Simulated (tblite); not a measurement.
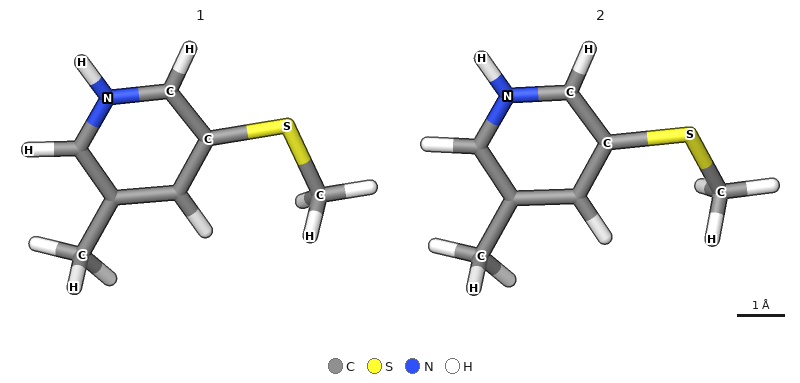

Two geometries of C7H10NS (charge +1), drawn at one scale. One is the start of a relaxation, the other its converged end. Style: stick. Shown at a tilt.

All numbers below come from tblite 0.8.0, GFN2-xTB geometry optimisation, gas phase. 

Question: Which one is relaxed?

Answer: Structure 1 is the relaxed one. Over 63 geometry steps the energy falls by 11.3 kJ/mol. The atom that moves furthest after the best rigid fit is the S atom (0.38 Å). By element the largest moves are S 0.38 Å, H 0.35 Å, C 0.17 Å, N 0.11 Å. Among the contacts that change: C–S 1.792 → 1.736 Å, C–H 1.107 → 1.086 Å, C–C 1.500 → 1.488 Å, C–S 1.824 → 1.812 Å. Bond angles that change, for instance: S–C–H 108.2° → 105.2°, C–C–H 123.2° → 121.0°, N–C–H 116.0° → 118.1°. Among other motions, torsion angles change about C–S by about 20°. The run took 0.39 s on 1 thread of Arm Neoverse V2, on a shared host.
